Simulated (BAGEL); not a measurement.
**AlH3Br− (SMILES [H][Al-]([H])([H])[Br]): HF/6-31G(d) (density fitting with qzvpp-jkfit, spherical functions)**

What is the energy change on altering one bond length of AlH3Br− at HF/6-31G* (density fitting with qzvpp-jkfit, spherical functions)? 

Program for the calculation: BAGEL 1.2.2.

7 further runs of the same task are left out: 2 for a known fault of the program, 4 that didn't finish, 1 set aside as unsound or not needed.

## 1. The system as given

AlH3Br− has 5 atoms, charge -1, and is taken as a singlet. As SMILES, `[H][Al-]([H])([H])[Br]`. Geometry: a GFN2-xTB relaxation, a rough one for these elements and not checked as a minimum.

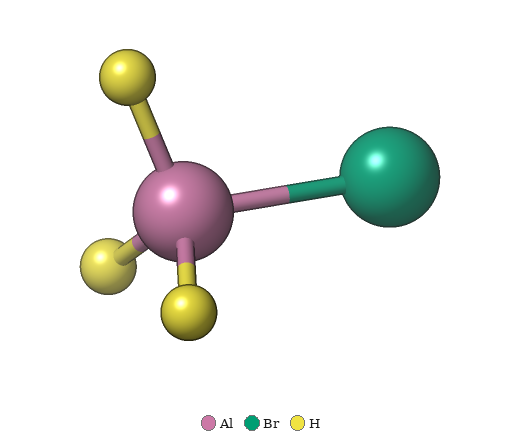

Viewed from a chosen angle; aluminium pink, bromine teal, hydrogen yellow.

## 2. The energy at HF/6-31G(d) (density fitting with qzvpp-jkfit, spherical functions)

hf.json

```json
{ "bagel": [

{
  "title": "molecule",
  "basis": "6-31gs.json",
  "df_basis": "qzvpp-jkfit",
  "angstrom": true,
  "geometry": [
    { "atom": "Al", "xyz": [      -0.000300,       0.001740,      -0.181290 ] },
    { "atom": "Br", "xyz": [       0.010960,      -0.019430,       2.122010 ] },
    { "atom": "H", "xyz": [       1.531680,       0.011070,      -0.658080 ] },
    { "atom": "H", "xyz": [      -0.775330,       1.332460,      -0.627330 ] },
    { "atom": "H", "xyz": [      -0.767010,      -1.325840,      -0.655310 ] }
  ]
},

{
  "title": "hf",
  "charge": -1
},

{
  "title": "print",
  "file": "orbitals.molden",
  "orbitals": true
}

]}
```

The basis set 6-31G* is read from a file made from the Basis Set Exchange's data (not shown).

Run with:

```console
$ BAGEL_NUM_THREADS=1 BAGEL hf.json > hf.out
```

Log:

```text
* using 1 threads per process

  ===============================================================
  ===============================================================

  *** Geometry ***

  { "atom" : "Al", "xyz" : [     -0.000567,      0.003288,     -0.342588 ] },
  { "atom" : "Br", "xyz" : [      0.020711,     -0.036717,      4.010018 ] },
  { "atom" : "H", "xyz" : [      2.894456,      0.020919,     -1.243591 ] },
  { "atom" : "H", "xyz" : [     -1.465161,      2.517984,     -1.185482 ] },
  { "atom" : "H", "xyz" : [     -1.449439,     -2.505474,     -1.238356 ] },

  Number of auxiliary basis functions:      448

  Since a DF basis is specified, we compute 2- and 3-index integrals:
    o Being stored without compression. Storage requirement is 0.011 GB

  Number of basis functions:       56
  Number of electrons      :       51

    * METHOD: MOLECULE                             1.79

  *** RHF ***

  === Nuclear Repulsion ===
   135.5414203926

      * DIIS with orbital gradients will be used.

  === RHF iteration (6-31gs.json) ===
      0      -2815.80922755          0.00747268           0.51
      1      -2815.83961172          0.00368631           0.33
      2      -2815.84243208          0.00078841           0.38
      3      -2815.84275851          0.00014553           0.48
      4      -2815.84277164          0.00002677           0.22
      5      -2815.84277214          0.00000823           0.22
      6      -2815.84277218          0.00000211           0.25
      7      -2815.84277218          0.00000041           0.30
      8      -2815.84277218          0.00000006           0.31
      9      -2815.84277218          0.00000002           0.20
     10      -2815.84277218          0.00000000           0.21
    * SCF iteration converged.

    * Permanent dipole moment:
           (   -0.009500,     0.013313,    -1.542498) a.u.

    * METHOD: HF                                   5.14

    * METHOD: PRINT                                0.03

  ===============================================================
```

It took 8.5 s on 1 thread of Intel Xeon at 2.50GHz (Skylake/Cascade Lake), shared host.

## 3. The distorted shape at the same level

input.json

```json
{ "bagel" : [

{
  "title" : "molecule",
  "basis" : "6-31gs.json",
  "df_basis" : "qzvpp-jkfit",
  "angstrom" : "true",
  "geometry" : [
    { "atom" : "Al", "xyz" : [      -0.001989,       0.004915,      -0.526746 ] },
    { "atom" : "Br", "xyz" : [       0.010960,      -0.019430,       2.122010 ] },
    { "atom" : "H", "xyz" : [       1.529991,       0.014245,      -1.003536 ] },
    { "atom" : "H", "xyz" : [      -0.777019,       1.335635,      -0.972786 ] },
    { "atom" : "H", "xyz" : [      -0.768699,      -1.322665,      -1.000766 ] }
  ]
},

{ "title" : "hf", "charge" : -1 },

{ "title" : "print", "file" : "orbitals.molden", "orbitals" : "true" }

]}
```

The basis set 6-31G* is read from a file made from the Basis Set Exchange's data (not shown).

Run with:

```console
$ BAGEL_NUM_THREADS=1 BAGEL input.json > input.out
```

Log:

```text
* using 1 threads per process

  ===============================================================
  ===============================================================

  *** Geometry ***

  { "atom" : "Al", "xyz" : [     -0.003759,      0.009288,     -0.995406 ] },
  { "atom" : "Br", "xyz" : [      0.020711,     -0.036717,      4.010018 ] },
  { "atom" : "H", "xyz" : [      2.891264,      0.026919,     -1.896408 ] },
  { "atom" : "H", "xyz" : [     -1.468353,      2.523984,     -1.838299 ] },
  { "atom" : "H", "xyz" : [     -1.452631,     -2.499475,     -1.891174 ] },

  Number of auxiliary basis functions:      448

  Since a DF basis is specified, we compute 2- and 3-index integrals:
    o Being stored without compression. Storage requirement is 0.011 GB

  Number of basis functions:       56
  Number of electrons      :       51

    * METHOD: MOLECULE                             0.61

  *** RHF ***

  === Nuclear Repulsion ===
   120.3609302074

      * DIIS with orbital gradients will be used.

  === RHF iteration (6-31gs.json) ===
      0      -2815.80588985          0.00780289           0.14
      1      -2815.83937265          0.00415040           0.08
      2      -2815.84296709          0.00082463           0.10
      3      -2815.84334048          0.00017736           0.16
      4      -2815.84335797          0.00002133           0.10
      5      -2815.84335832          0.00000509           0.09
      6      -2815.84335835          0.00000117           0.15
      7      -2815.84335835          0.00000032           0.09
      8      -2815.84335835          0.00000006           0.12
      9      -2815.84335835          0.00000002           0.10
     10      -2815.84335835          0.00000000           0.08
    * SCF iteration converged.

    * Permanent dipole moment:
           (   -0.007293,     0.009389,    -1.115243) a.u.

    * METHOD: HF                                   2.03

    * METHOD: PRINT                                0.01

  ===============================================================
```

Run time: 3.3 s. Hardware: 1 thread of Intel Xeon at 2.50GHz (Skylake/Cascade Lake), shared host.

## 4. Results

At HF/6-31G* (density fitting with qzvpp-jkfit, spherical functions):

| quantity | value |
| --- | --- |
| first shape: total energy | -2815.84277 Eh |
| first shape: HOMO energy | -5.35 eV |
| first shape: LUMO energy | 7.66 eV |
| first shape: HOMO–LUMO gap (to an unbound level, set by the basis) | 13.01 eV |
| distorted shape: total energy | -2815.84336 Eh |
| distorted shape: HOMO energy | -5.51 eV |
| distorted shape: LUMO energy | 7.14 eV |
| distorted shape: HOMO–LUMO gap (to an unbound level, set by the basis) | 12.65 eV |
| energy change with the Al1–Br2 bond stretched from 2.303 to 2.649 Å | -0.016 eV |

What this shows: With the Al1–Br2 bond stretched from 2.303 to 2.649 Å the energy falls by 0.02 eV (0.4 kcal/mol). The first shape isn't relaxed at this level, so the change isn't measured from a minimum.
